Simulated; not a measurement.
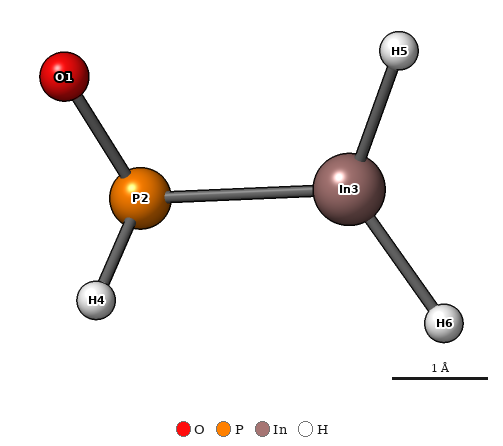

**Figure 1.** The input geometry (ball-and-stick view, seen at a tilt; atoms are numbered from 1 in the order of the input). Sticks mark near contacts. Bond lengths as drawn: H–In 1.72 to 1.73 Å, H–P 1.43 Å, In–P 2.50 Å and O–P 1.67 Å.

# Geometry relaxation, with input and output: InPH$_{3}$O

- system: InPH$_{3}$O, multiplicity 2
- method: PBE0/def2-SVP, UKS, core potentials def2-SVP

Figures and captions count atoms from 1; the log counts them from 0 in places.

### Output
```
The last accepted step is kept in runs//last_step.txt (removed where the run ends without a failure and the disk answers)
Functional definition: PBE0
  name "PBE0"
  parameter a = 0.25
  parameter kappa = 0.804
  parameter beta = 0.06672455060314922
  exchange = (1 - a)*pbe_x(kappa = kappa, mu = beta*pi^2/3) + a*exact_x
  correlation = pbe_c(beta = beta)
839 factors; integrals over basis functions are off by at most 3.5e-4 eV
mean field evaluation 1: about -16539.0495 eV, gradient 3.9e1 eV
mean field evaluation 2: about -16403.3009 eV, gradient 1.2e2 eV
mean field evaluation 4: about -16545.5877 eV, gradient 6.8e0 eV
mean field evaluation 8: about -16546.0390 eV, gradient 2.3e-1 eV
mean field evaluation 16: about -16546.0511 eV, gradient 2.8e-3 eV
mean field -16546.05108712 eV, -608.0561621354 hartree, gradient 1.9e-5 eV, S^2 0.757816; 2 other end points of the search recorded, 0 dependent functions left out
the calculation of the forces begins
reference -16546.05111954 eV, -608.0561633269 hartree; 24, 23 occupied and 49, 50 virtual orbitals, 839 factors
relax step   1: F+E_penalty+E_count = -16546.05108712 eV  Δ(F+E_penalty+E_count) = +0.000e0 eV  max|allowed force component| = 2.453e0 eV/Å  Δτ_max = 0.0000 Å  (53 SCF iters, accepted)
these checks for a lower state are left out or cut short: starts, cluster_reference, orbital_swaps, neighbouring_geometries, increment
839 factors; integrals over basis functions are off by at most 3.4e-4 eV
mean field evaluation 32: about -16546.2072 eV, gradient 3.0e-1 eV
mean field -16546.22278086 eV, -608.0624717641 hartree, gradient 1.4e-5 eV, S^2 0.757723; 0 other end points of the search recorded, 0 dependent functions left out
the calculation of the forces begins
reference -16546.22281335 eV, -608.0624729579 hartree; 24, 23 occupied and 49, 50 virtual orbitals, 839 factors
relax step   2: F+E_penalty+E_count = -16546.22278086 eV  Δ(F+E_penalty+E_count) = -1.717e-1 eV  max|allowed force component| = 2.224e0 eV/Å  Δτ_max = 0.1941 Å  (43 SCF iters, accepted)
these checks for a lower state are left out or cut short: starts, cluster_reference, orbital_swaps, neighbouring_geometries, increment
839 factors; integrals over basis functions are off by at most 3.6e-4 eV
mean field -16546.39615089 eV, -608.0688429951 hartree, gradient 1.2e-5 eV, S^2 0.757743; 0 other end points of the search recorded, 0 dependent functions left out
the calculation of the forces begins
reference -16546.39618331 eV, -608.0688441865 hartree; 24, 23 occupied and 49, 50 virtual orbitals, 839 factors
relax step   3: F+E_penalty+E_count = -16546.39615089 eV  Δ(F+E_penalty+E_count) = -1.734e-1 eV  max|allowed force component| = 1.467e0 eV/Å  Δτ_max = 0.1363 Å  (40 SCF iters, accepted)
these checks for a lower state are left out or cut short: starts, cluster_reference, orbital_swaps, neighbouring_geometries, increment
839 factors; integrals over basis functions are off by at most 3.6e-4 eV
mean field -16546.44979151 eV, -608.0708142513 hartree, gradient 4.3e-5 eV, S^2 0.757119; 0 other end points of the search recorded, 0 dependent functions left out
the calculation of the forces begins
reference -16546.44982459 eV, -608.0708154673 hartree; 24, 23 occupied and 49, 50 virtual orbitals, 839 factors
relax step   4: F+E_penalty+E_count = -16546.44979151 eV  Δ(F+E_penalty+E_count) = -5.364e-2 eV  max|allowed force component| = 9.436e-1 eV/Å  Δτ_max = 0.1994 Å  (34 SCF iters, accepted)
these checks for a lower state are left out or cut short: starts, cluster_reference, orbital_swaps, neighbouring_geometries, increment
839 factors; integrals over basis functions are off by at most 3.5e-4 eV
mean field -16546.49190196 eV, -608.0723617821 hartree, gradient 2.8e-5 eV, S^2 0.757206; 0 other end points of the search recorded, 0 dependent functions left out
the calculation of the forces begins
reference -16546.49193461 eV, -608.0723629817 hartree; 24, 23 occupied and 49, 50 virtual orbitals, 839 factors
relax step   5: F+E_penalty+E_count = -16546.49190196 eV  Δ(F+E_penalty+E_count) = -4.211e-2 eV  max|allowed force component| = 3.107e-1 eV/Å  Δτ_max = 0.2000 Å  (35 SCF iters, accepted)
these checks for a lower state are left out or cut short: starts, cluster_reference, orbital_swaps, neighbouring_geometries, increment
839 factors; integrals over basis functions are off by at most 3.6e-4 eV
mean field evaluation 64: about -16546.5011 eV, gradient 4.8e-2 eV
mean field -16546.50110205 eV, -608.0726998792 hartree, gradient 2.4e-5 eV, S^2 0.757331; 0 other end points of the search recorded, 0 dependent functions left out
the calculation of the forces begins
reference -16546.50113481 eV, -608.0727010831 hartree; 24, 23 occupied and 49, 50 virtual orbitals, 839 factors
relax step   6: F+E_penalty+E_count = -16546.50110205 eV  Δ(F+E_penalty+E_count) = -9.200e-3 eV  max|allowed force component| = 8.591e-2 eV/Å  Δτ_max = 0.0944 Å  (35 SCF iters, accepted)
these checks for a lower state are left out or cut short: starts, cluster_reference, orbital_swaps, neighbouring_geometries, increment
839 factors; integrals over basis functions are off by at most 3.6e-4 eV
mean field -16546.50381053 eV, -608.0727994139 hartree, gradient 2.3e-5 eV, S^2 0.757254; 0 other end points of the search recorded, 0 dependent functions left out
the calculation of the forces begins
reference -16546.50384338 eV, -608.0728006212 hartree; 24, 23 occupied and 49, 50 virtual orbitals, 839 factors
relax step   7: F+E_penalty+E_count = -16546.50381053 eV  Δ(F+E_penalty+E_count) = -2.708e-3 eV  max|allowed force component| = 1.289e-1 eV/Å  Δτ_max = 0.0344 Å  (35 SCF iters, accepted)
these checks for a lower state are left out or cut short: starts, cluster_reference, orbital_swaps, neighbouring_geometries, increment
839 factors; integrals over basis functions are off by at most 3.6e-4 eV
mean field -16546.50437382 eV, -608.0728201143 hartree, gradient 1.1e-5 eV, S^2 0.757230; 0 other end points of the search recorded, 0 dependent functions left out
the calculation of the forces begins
reference -16546.50440670 eV, -608.0728213226 hartree; 24, 23 occupied and 49, 50 virtual orbitals, 839 factors
relax step   8: F+E_penalty+E_count = -16546.50437382 eV  Δ(F+E_penalty+E_count) = -5.633e-4 eV  max|allowed force component| = 4.023e-2 eV/Å  Δτ_max = 0.0153 Å  (35 SCF iters, accepted)
these checks for a lower state are left out or cut short: starts, cluster_reference, orbital_swaps, neighbouring_geometries, increment
839 factors; integrals over basis functions are off by at most 3.6e-4 eV
mean field -16546.50451320 eV, -608.0728252364 hartree, gradient 2.4e-5 eV, S^2 0.757188; 0 other end points of the search recorded, 0 dependent functions left out
the calculation of the forces begins
reference -16546.50454607 eV, -608.0728264443 hartree; 24, 23 occupied and 49, 50 virtual orbitals, 839 factors
relax step   9: F+E_penalty+E_count = -16546.50451320 eV  Δ(F+E_penalty+E_count) = -1.394e-4 eV  max|allowed force component| = 6.837e-3 eV/Å  Δτ_max = 0.0180 Å  (29 SCF iters, accepted)
839 factors; integrals over basis functions are off by at most 3.6e-4 eV
mean field evaluation 96: about -16546.4883 eV, gradient 8.0e-1 eV
```

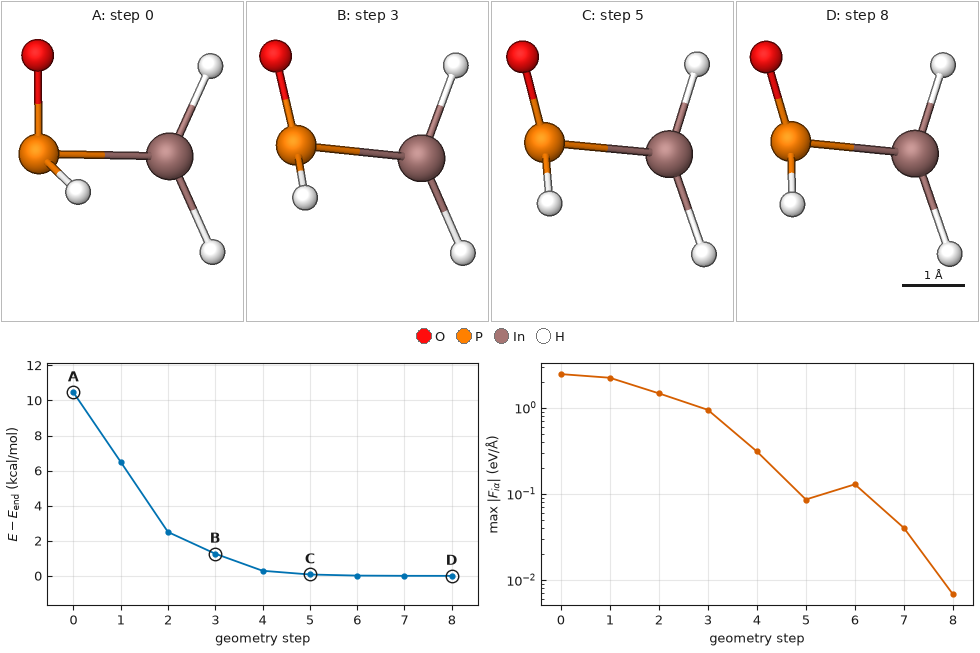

**Figure 2.** Frames of the relaxation (ball-and-stick view, seen at a tilt) above the curves, on which the letters mark them (the first geometry is step 0 here and step 1 in the log).

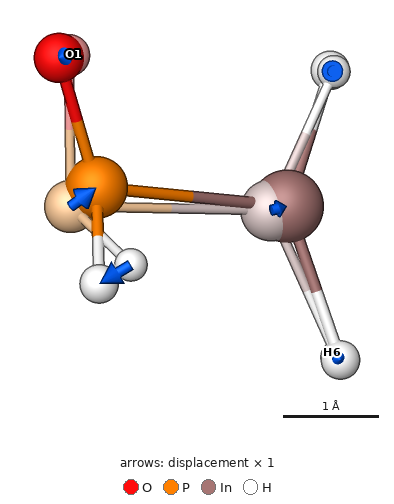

**Figure 3.** Start (faint) and end (solid) with the displacements as blue arrows, at true length (ball-and-stick view, seen at a tilt). The two geometries are laid on each other by the best rigid fit. The energy falls by 10.5 kcal/mol in 8 geometry steps. The largest force component goes from 2.5 to 0.0068 eV/Å. The largest move after the best rigid fit is that of H4, 0.39 Å. Largest moves by element: H 0.39 Å, P 0.35 Å, In 0.19 Å, O 0.18 Å. Distances before and after: O1–P2 1.670 → 1.522 Å, P2–In3 2.503 → 2.520 Å, P2–H4 1.430 → 1.440 Å, In3–H5 1.723 → 1.717 Å. Among the angles that change: O1–P2–In3 100.9° → 119.6°, In3–P2–H4 92.3° → 110.8°, O1–P2–H4 100.1° → 112.5°. (Atoms are counted from 1 in the order of the input.)

```
mean field -16546.50451320 eV, -608.0728252364 hartree, gradient 2.4e-5 eV, S^2 0.757188; 1 other end points of the search recorded, 0 dependent functions left out
the calculation of the forces begins
reference -16546.50454607 eV, -608.0728264443 hartree; 24, 23 occupied and 49, 50 virtual orbitals, 839 factors
Total energy: -16546.50454607 eV, -608.0728264443 hartree
Atom 0 at    -1.969755     0.026461     0.030468 Å, force    -0.002020    -0.002886     0.000184 eV/Å
Atom 1 at    -0.634668    -0.384010    -0.574112 Å, force     0.006837     0.003798    -0.001328 eV/Å
Atom 2 at     1.509119     0.422855     0.477496 Å, force    -0.006265    -0.002399     0.000664 eV/Å
Atom 3 at    -0.567800    -1.794817    -0.854833 Å, force    -0.000571     0.002059     0.002740 eV/Å
Atom 4 at     1.390941     1.856328     1.415077 Å, force     0.001623    -0.001131    -0.001600 eV/Å
Atom 5 at     2.906363    -0.438616    -0.052196 Å, force     0.000397     0.000559    -0.000660 eV/Å
Dipole moment:     0.719241    -0.117446    -0.045971 e Å
```

### Trajectory as extended XYZ (Å, eV, eV/Å), 9 frames, from step=1 to step=9
```
6
Properties=species:S:1:pos:R:3:forces:R:3 step=1 energy=-16546.05109
O    -1.8445    0.1469    0.0792    2.1358  -0.6502  -1.9071
P    -0.6228   -0.3700   -0.9355   -2.4527   0.8142   2.1246
In    1.3969    0.3659    0.3459    0.3279   0.4136   0.1206
H    -0.4837   -1.7221   -0.4922    0.0953  -0.4168  -0.3007
H     1.2782    1.6232    1.5180   -0.0968  -0.0121   0.0094
H     2.9101   -0.3557   -0.0735   -0.0096  -0.1487  -0.0468
6
Properties=species:S:1:pos:R:3:forces:R:3 step=2 energy=-16546.22278
O    -1.8104    0.1845    0.0527    2.0453  -0.9775  -1.6377
P    -0.5909   -0.4212   -0.8495   -2.2240   0.9017   1.8669
In    1.4711    0.4905    0.3576    0.0449  -0.4141   0.0830
H    -0.5891   -1.8556   -0.5859    0.1768   0.2740  -0.1532
H     1.2532    1.6845    1.5843    0.0209   0.0146  -0.2048
H     2.9003   -0.3945   -0.1173   -0.0639   0.2014   0.0458
6
Properties=species:S:1:pos:R:3:forces:R:3 step=3 energy=-16546.39615
O    -1.9090    0.1478   -0.0339    1.4156  -0.4404  -0.8068
P    -0.6124   -0.3864   -0.7488   -1.4668   0.0563   1.0113
In    1.5222    0.4717    0.3858   -0.0606  -0.3754   0.0170
H    -0.5933   -1.8497   -0.5965    0.1592   0.4841  -0.1730
H     1.2787    1.6899    1.5726    0.0727   0.0824  -0.0936
H     2.9481   -0.3852   -0.1371   -0.1200   0.1930   0.0452
6
Properties=species:S:1:pos:R:3:forces:R:3 step=4 energy=-16546.44979
O    -1.8807    0.1934   -0.0272   -0.7100   0.1077   0.2931
P    -0.6699   -0.4493   -0.6565    0.9436  -0.0075  -0.2861
In    1.5013    0.3625    0.4037    0.0849   0.1618   0.1751
H    -0.7069   -1.8889   -0.7160   -0.1151  -0.0232   0.0598
H     1.3283    1.7113    1.4979   -0.0673  -0.1581  -0.1752
H     3.0622   -0.2409   -0.0600   -0.1362  -0.0807  -0.0668
6
Properties=species:S:1:pos:R:3:forces:R:3 step=5 energy=-16546.49190
O    -1.9362    0.0603    0.0808    0.1895   0.0112  -0.0586
P    -0.6272   -0.3652   -0.5801   -0.2748  -0.3107  -0.0540
In    1.5343    0.3949    0.4377    0.0389   0.0149   0.0926
H    -0.6089   -1.7880   -0.8544    0.0211   0.1792  -0.0037
H     1.2890    1.8057    1.3748    0.0703   0.0981   0.0538
H     2.9833   -0.4195   -0.0168   -0.0449   0.0074  -0.0302
6
Properties=species:S:1:pos:R:3:forces:R:3 step=6 energy=-16546.50110
O    -1.9394    0.0523    0.0416    0.0129  -0.0147  -0.0398
P    -0.6260   -0.3743   -0.6046   -0.0831  -0.0859   0.0293
In    1.5077    0.4229    0.4626    0.0337  -0.0525  -0.0306
H    -0.5606   -1.8014   -0.8170   -0.0155   0.0609  -0.0173
H     1.3481    1.8275    1.4243    0.0295   0.0764   0.0466
H     2.9045   -0.4389   -0.0650    0.0226   0.0159   0.0118
6
Properties=species:S:1:pos:R:3:forces:R:3 step=7 energy=-16546.50381
O    -1.9601    0.0469    0.0215    0.1148  -0.0452  -0.0577
P    -0.6307   -0.3887   -0.5868   -0.1289   0.0031   0.0569
In    1.5092    0.4204    0.4734    0.0060  -0.0192  -0.0122
H    -0.5806   -1.8094   -0.8319    0.0096   0.0505   0.0054
H     1.3799    1.8399    1.4286   -0.0014   0.0143   0.0043
H     2.9165   -0.4209   -0.0629   -0.0002  -0.0034   0.0033
6
Properties=species:S:1:pos:R:3:forces:R:3 step=8 energy=-16546.50437
O    -1.9696    0.0350    0.0196    0.0402  -0.0111  -0.0150
P    -0.6335   -0.3847   -0.5792   -0.0372  -0.0154   0.0170
In    1.5095    0.4215    0.4772   -0.0026   0.0022  -0.0038
H    -0.5700   -1.8013   -0.8382    0.0026   0.0267   0.0000
H     1.3884    1.8486    1.4251    0.0036  -0.0046  -0.0044
H     2.9094   -0.4309   -0.0626   -0.0066   0.0021   0.0060
6
Properties=species:S:1:pos:R:3:forces:R:3 step=9 energy=-16546.50451
O    -1.9698    0.0265    0.0305   -0.0020  -0.0029   0.0002
P    -0.6347   -0.3840   -0.5741    0.0068   0.0038  -0.0013
In    1.5091    0.4229    0.4775   -0.0063  -0.0024   0.0007
H    -0.5678   -1.7948   -0.8548   -0.0006   0.0021   0.0027
H     1.3909    1.8563    1.4151    0.0016  -0.0011  -0.0016
H     2.9064   -0.4386   -0.0522    0.0004   0.0006  -0.0007
```

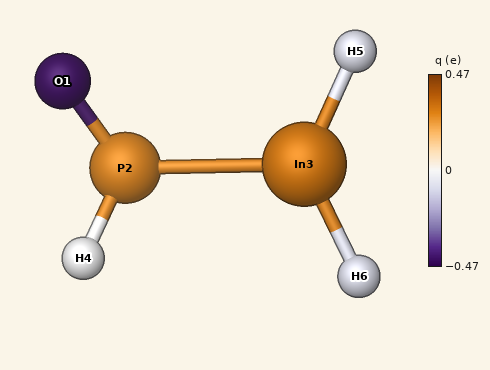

**Figure 4.** Mulliken charges, as the colour of each atom (ball-and-stick view, seen on its broad side; atoms are numbered from 1 in the order of the input). By element: O −0.44, P +0.29, In +0.30 and H −0.08 to −0.01 e.

This output came from the following input.

### The input
```yaml
crystal:
  periodic: [false, false, false]
  atoms:
    - {symbol: O, position_ang: [-1.844500, 0.146900, 0.079200]}
    - {symbol: P, position_ang: [-0.622800, -0.370000, -0.935500]}
    - {symbol: In, position_ang: [1.396900, 0.365900, 0.345900]}
    - {symbol: H, position_ang: [-0.483700, -1.722100, -0.492200]}
    - {symbol: H, position_ang: [1.278200, 1.623200, 1.518000]}
    - {symbol: H, position_ang: [2.910100, -0.355700, -0.073500]}
basis:
  gaussian: {orbitals: def2-SVP}
hamiltonian: {xc: {name: PBE0}}
magnetization: {spin_polarized: true, initial_magnetization: 1}
total_charge: 0
relax: {}
```

Launch command:
```bash
dft run molecule.yaml --threads 1 --pin off --max-ram 3480MiB --events-out events.jsonl --progress --plain --runs-dir runs
```

### Results in brief

| quantity | value |
| --- | --- |
| outcome | converged |
| total energy | −608.072826 hartree |
| basis functions | 73 |
| largest force | 0.008 eV/Å |
| ⟨S²⟩ | 0.757 |
| SCF solution under orbital rotations | stable |
| dipole moment | 3.51 D |
| hardware | 1 thread of Arm Neoverse V1, 24 GiB of memory available, shared host |
| wall time | 48 s |
| peak memory | 0.2 GiB |
